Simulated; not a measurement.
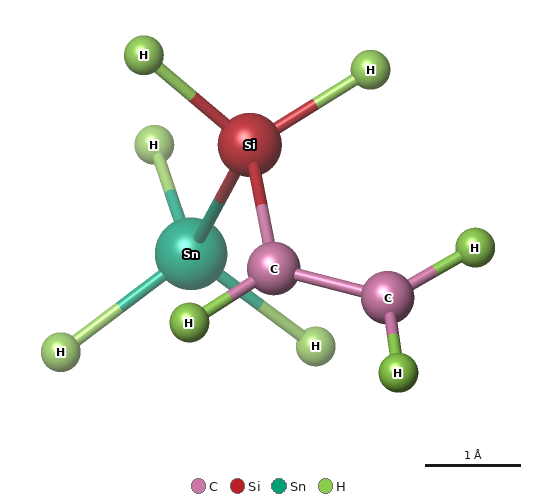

C$_{2}$H$_{8}$SiSn, before the relaxation. A ball-and-stick model, seen from a free direction.

The start comes from PBE-D4/def2-SVP.

Level of theory: RKS PBE0-D4/def2-TZVP.

The input:
```yaml
crystal:
  periodic: [false, false, false]
  atoms:
    - {symbol: C, position_ang: [-1.525133, 1.815179, 0.461200]}
    - {symbol: C, position_ang: [-0.287296, 1.300853, 0.613053]}
    - {symbol: Si, position_ang: [0.065384, -0.524958, 0.879288]}
    - {symbol: Sn, position_ang: [1.197737, -1.513564, -1.229783]}
    - {symbol: H, position_ang: [-2.428533, 1.183049, 0.513550]}
    - {symbol: H, position_ang: [-1.693078, 2.891143, 0.280392]}
    - {symbol: H, position_ang: [0.578004, 1.986813, 0.545012]}
    - {symbol: H, position_ang: [-1.228814, -1.250384, 1.143436]}
    - {symbol: H, position_ang: [0.987897, -0.727385, 2.054510]}
    - {symbol: H, position_ang: [2.609684, -0.600790, -1.643431]}
    - {symbol: H, position_ang: [0.120063, -1.455315, -2.582390]}
    - {symbol: H, position_ang: [1.681085, -3.159742, -1.000838]}
basis:
  gaussian: {orbitals: def2-TZVP}
hamiltonian: {xc: pbe0, dispersion: d4}
relax: {f_tol: 0.005, max_steps: 150}
```

Run as
```bash
dft run in.yaml --threads 4 --pin off --events-out ev --progress --plain --max-ram 10444MiB
```

Question: Predict the outcome.

Answer: Over 8 accepted moves (9 points after the start) the energy falls by 4.67 kJ/mol. The largest force component goes from 0.58 to 0.0032 eV/Å. The line search rejected the trial step at point 4 of the run, counted from 0. The largest move after the best rigid fit is that of H5, 0.066 Å. Largest moves by element: H 0.066 Å, Si 0.035 Å, C 0.031 Å, Sn 0.009 Å. Near-neighbour distances that change, for instance: Si3–Sn4 2.590 → 2.566 Å, Sn4–H10 1.731 → 1.710 Å, C2–Si3 1.879 → 1.860 Å, Si3–H8 1.507 → 1.488 Å. The run took 23 s on 4 threads of Intel Xeon 6975P-C, on a shared host.

History of the run:

```tsv
step	E − E(0), kJ/mol	largest force component, eV/Å	note
0	0.00	0.5806	
1	-3.79	0.2289	
2	-4.60	0.0519	
3	-4.60	0.0501	
4	-4.56	0.0567	rejected
5	-4.66	0.0102	
6	-4.66	0.0067	
7	-4.67	0.0109	
8	-4.67	0.0061	
9	-4.67	0.0032
```

Final geometry:

```xyz
12

C    -1.5148    1.8021    0.4875
C    -0.2878    1.2981    0.5912
Si    0.0577   -0.5113    0.8476
Sn    1.1999   -1.5079   -1.2234
H    -2.3993    1.1769    0.5726
H    -1.6912    2.8602    0.3156
H     0.5581    1.9775    0.4950
H    -1.2275   -1.2191    1.0983
H     0.9566   -0.7150    2.0175
H     2.6075   -0.6224   -1.6216
H     0.1560   -1.4601   -2.5755
H     1.6618   -3.1341   -0.9708
```

The end point in the same view:

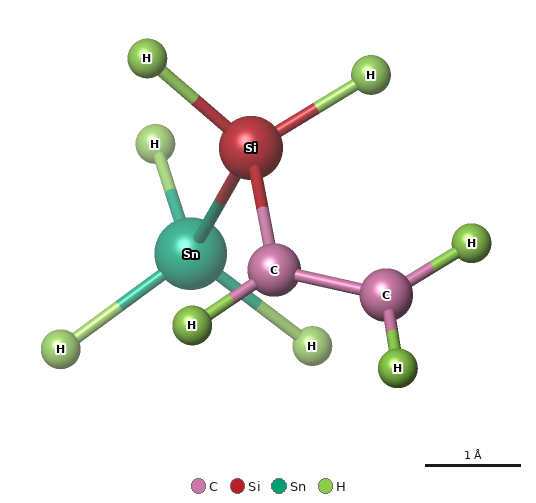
